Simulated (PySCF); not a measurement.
**ReAu (quintet) at other levels of theory**

Starting from one script, swap the method and compare what comes out for ReAu (quintet).

Program: PySCF 2.14.0. Level of theory: each script names its method and basis. These are calculated values, not measurements.

2 further runs of the same task are left out: 2 that didn't finish.

### Step 1. The starting structure

ReAu (quintet): 2 atoms, charge 0, spin multiplicity 5.

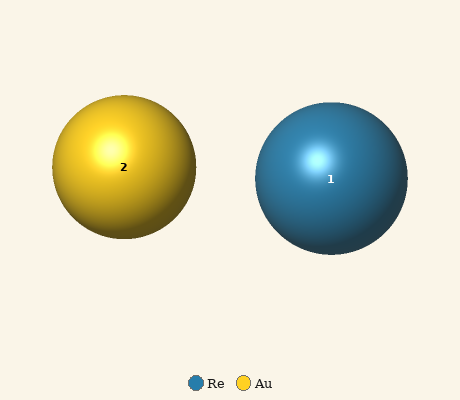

Start geometry, drawn with rhenium blue, gold amber; atoms are numbered from 1 in the order of the file.

### Step 2. Base script

File input.py:

```python
from pyscf import gto, scf

mol = gto.M(
    atom='Re 0 0 0; Au 0 0 2.228',
    basis='sbkjc',
    ecp={'Re': 'sbkjc', 'Au': 'sbkjc'},
    charge=0,
    spin=4,
    verbose=4,
)
mf = scf.UHF(mol)
mf = mf.newton()
mf.kernel()
mf.mulliken_pop()
mf.dip_moment()
print('orbital energies (hartree):', [e[max(0, n-3):n+3].round(4) for e, n in zip(mf.mo_energy, mol.nelec)])
```

Run with:

```console
> OMP_NUM_THREADS=1 python input.py
```

What it wrote:

```text
PySCF version 2.14.0

[INPUT] verbose = 4
[INPUT] num. atoms = 2
[INPUT] num. electrons = 34
[INPUT] charge = 0
[INPUT] spin (= nelec alpha-beta = 2S) = 4
[INPUT] symmetry False subgroup None
[INPUT] Mole.unit = angstrom
[INPUT] Symbol           X                Y                Z      unit          X                Y                Z       unit  Magmom
[INPUT]  1 Re     0.000000000000   0.000000000000   0.000000000000 AA    0.000000000000   0.000000000000   0.000000000000 Bohr   0.0
[INPUT]  2 Au     0.000000000000   0.000000000000   2.228000000000 AA    0.000000000000   0.000000000000   4.210309805531 Bohr   0.0

nuclear repulsion = 67.6909807505386
number of shells = 22
number of NR pGTOs = 106
number of NR cGTOs = 62
basis = sbkjc
ecp = {'Re': 'sbkjc', 'Au': 'sbkjc'}

******** <class 'pyscf.soscf.newton_ah.SecondOrderUHF'> ********
method = SecondOrderUHF
initial guess = minao
damping factor = 0
level_shift factor = 0
DIIS = <class 'pyscf.scf.diis.CDIIS'>
diis_start_cycle = 1
diis_space = 8
diis_damp = 0
SCF conv_tol = 1e-09
SCF conv_tol_grad = None
SCF max_cycles = 50
direct_scf = True
direct_scf_tol = 1e-13
number electrons alpha = 19  beta = 15
******** <class 'pyscf.scf.uhf.UHF'> Newton solver flags ********
SCF tol = 1e-09
conv_tol_grad = None
max. SCF cycles = 50
direct_scf = True
direct_scf_tol = 1e-13
max_cycle_inner = 12
max_stepsize = 0.05
ah_start_tol = 1e+09
ah_level_shift = 0
ah_conv_tol = 1e-12
ah_lindep = 1e-14
ah_start_cycle = 1
ah_max_cycle = 40
ah_grad_trust_region = 2.5
kf_interval = 4
kf_trust_region = 5
canonicalization = True
Set conv_tol_grad to 3.16228e-05

[... the frontier-level lines of each cycle are left out ...]

Initial guess E= -184.901373137077  |g|= 4.95187
macro= 0  E= -201.855070552992  delta_E= -16.9537  |g|= 4.10263  3 KF 15 JK
macro= 1  E= -210.832009062105  delta_E= -8.97694  |g|= 1.47406  3 KF 15 JK
macro= 2  E= -212.398467756323  delta_E= -1.56646  |g|= 0.441447  3 KF 16 JK
macro= 3  E= -212.738879494887  delta_E= -0.340412  |g|= 0.201761  3 KF 18 JK
macro= 4  E= -212.911017279746  delta_E= -0.172138  |g|= 0.16687  4 KF 20 JK
macro= 5  E= -212.939694000298  delta_E= -0.0286767  |g|= 0.0553858  3 KF 11 JK
macro= 6  E= -212.943707787536  delta_E= -0.00401379  |g|= 6.08594e-05  6 KF 37 JK
macro= 7  E= -212.943707790933  delta_E= -3.39674e-09  |g|= 2.51775e-05  1 KF 6 JK
macro= 8  E= -212.943707815544  delta_E= -2.46113e-08  |g|= 4.42959e-05  1 KF 10 JK
macro= 9  E= -212.943707780314  delta_E= 3.52294e-08  |g|= 5.46018e-05  2 KF 16 JK
macro= 10  E= -212.943707773431  delta_E= 6.88397e-09  |g|= 7.33309e-05  1 KF 10 JK
macro= 11  E= -212.943707773431  delta_E= 0  |g|= 1.11688e-05  1 KF 2 JK
Canonicalize SCF orbitals
macro X = 12  E=-212.943707773431  |g|= 1.11688e-05  total 32 KF 189 JK
converged SCF energy = -212.943707773431  <S^2> = 6.0133388  2S+1 = 5.0053327
 ** Mulliken pop       alpha | beta **
pop of  0 Re 5s        1.00369 | 1.00636
pop of  0 Re 6s        0.45001 | 0.12262
pop of  0 Re 7s        0.07435 | -0.05422
pop of  0 Re 8s        0.01853 | 0.01017
pop of  0 Re 5px       0.98945 | 0.98138
pop of  0 Re 5py       0.99095 | 0.98180
pop of  0 Re 5pz       0.99051 | 0.99023
pop of  0 Re 6px       0.27651 | -0.00632
pop of  0 Re 6py       0.04504 | -0.00506
pop of  0 Re 6pz       0.06717 | 0.06378
pop of  0 Re 7px       0.30464 | 0.00082
pop of  0 Re 7py       0.04479 | 0.00063
pop of  0 Re 7pz      -0.01947 | -0.03629
pop of  0 Re 8px       0.01365 | 0.02410
pop of  0 Re 8py       0.00691 | 0.02316
pop of  0 Re 8pz       0.01142 | 0.00987
pop of  0 Re 5dxy      0.34164 | 0.00024
pop of  0 Re 5dyz      0.72339 | 0.71305
pop of  0 Re 5dz^2     0.39671 | 0.06386
pop of  0 Re 5dxz      0.70740 | 0.72856
pop of  0 Re 5dx2-y2    0.42530 | 0.00030
pop of  0 Re 6dxy      0.09686 | 0.00033
pop of  0 Re 6dyz      0.22991 | 0.23030
pop of  0 Re 6dz^2     0.16241 | 0.02649
pop of  0 Re 6dxz      0.23248 | 0.22295
pop of  0 Re 6dx2-y2    0.12043 | 0.00041
pop of  0 Re 7dxy      0.00803 | 0.00012
pop of  0 Re 7dyz      0.01790 | 0.01931
pop of  0 Re 7dz^2     0.02620 | 0.00006
pop of  0 Re 7dxz      0.02540 | 0.01708
pop of  0 Re 7dx2-y2    0.00991 | 0.00015
pop of  1 Au 5s        1.00381 | 1.00465
pop of  1 Au 6s        0.44031 | 0.39611
pop of  1 Au 7s        0.35423 | 0.40102
pop of  1 Au 8s        0.02414 | 0.02315
pop of  1 Au 5px       0.98862 | 0.98372
pop of  1 Au 5py       0.98868 | 0.98368
pop of  1 Au 5pz       0.98909 | 0.98867
pop of  1 Au 6px       0.13938 | 0.02749
pop of  1 Au 6py       0.04393 | 0.03104
pop of  1 Au 6pz       0.01981 | 0.00693
pop of  1 Au 7px       0.19086 | 0.00825
pop of  1 Au 7py       0.03299 | 0.01028
pop of  1 Au 7pz       0.02171 | 0.00754
pop of  1 Au 8px       0.01129 | 0.01504
pop of  1 Au 8py       0.00846 | 0.01493
pop of  1 Au 8pz       0.00766 | 0.00769
pop of  1 Au 5dxy      0.65330 | 0.28919
pop of  1 Au 5dyz      0.64546 | 0.64089
pop of  1 Au 5dz^2     0.60096 | 0.60056
pop of  1 Au 5dxz      0.64226 | 0.64363
pop of  1 Au 5dx2-y2    0.65265 | 0.36032
pop of  1 Au 6dxy      0.28038 | 0.12524
pop of  1 Au 6dyz      0.28870 | 0.29019
pop of  1 Au 6dz^2     0.28995 | 0.29352
pop of  1 Au 6dxz      0.28746 | 0.28966
pop of  1 Au 6dx2-y2    0.28056 | 0.15604
pop of  1 Au 7dxy      0.06545 | 0.03048
pop of  1 Au 7dyz      0.06057 | 0.06580
pop of  1 Au 7dz^2     0.06617 | 0.06645
pop of  1 Au 7dxz      0.06291 | 0.06362
pop of  1 Au 7dx2-y2    0.06609 | 0.03797
In total            19.00000 | 15.00000
 ** Mulliken atomic charges   ( Nelec_alpha | Nelec_beta ) **
charge of  0Re =      0.07165  (     8.79212      6.13623 )
charge of  1Au =     -0.07165  (    10.20788      8.86377 )
Dipole moment(X, Y, Z, Debye):  0.00002,  0.00009,  0.70720
orbital energies (hartree): [array([-0.3539, -0.3301, -0.1729, -0.0021,  0.0077,  0.0225]), array([-0.3632, -0.3182, -0.3128, -0.0285, -0.0033,  0.0384])]
```

Run time: 5.9 s. Hardware: 1 thread of Arm Neoverse N1, shared host; peak memory 0.13 GiB.

It gives: E(SCF) = -212.943708 Eh, 12 macro-iterations, ⟨S²⟩ = 6.013, μ = 0.71 D.

The bond length is a typed value, not an optimised one. No search for the lowest state was made; open d or f shells can end in a higher solution. The quintet is typed in the script; nothing here shows that it is the ground state.

(Continued in part 2 of 3.)
